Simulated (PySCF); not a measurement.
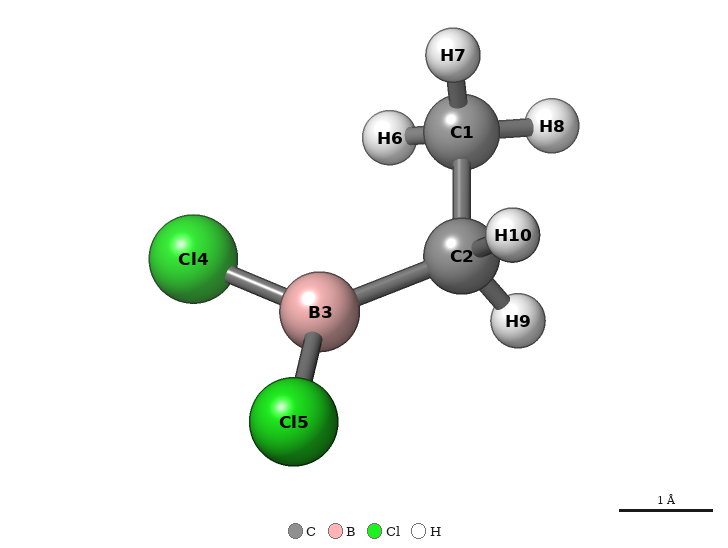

The view is orthographic, and the bar gives the scale. Geometry: a frame of a GFN2-xTB molecular-dynamics simulation, not a minimum.

Reconstruct the coordinates (Å) as seen: x to the right, y up, z towards the viewer, origin at the mean of the atomic positions.

```xyz
10
C2H5BCl2
C    0.50   1.01  -0.64
C    0.50  -0.33   0.21
B   -1.04  -0.93   0.45
Cl  -2.41  -0.36  -0.25
Cl  -1.32  -2.12   1.71
H   -0.28   0.95  -1.24
H    0.41   1.84   0.01
H    1.47   1.08  -1.19
H    1.11  -1.03  -0.27
H    1.05  -0.10   1.20
```

The PBE0/pcSseg-1 NMR shielding run behind this (10 atoms in its input) took 18 s of wall time on one thread (processor not recorded).
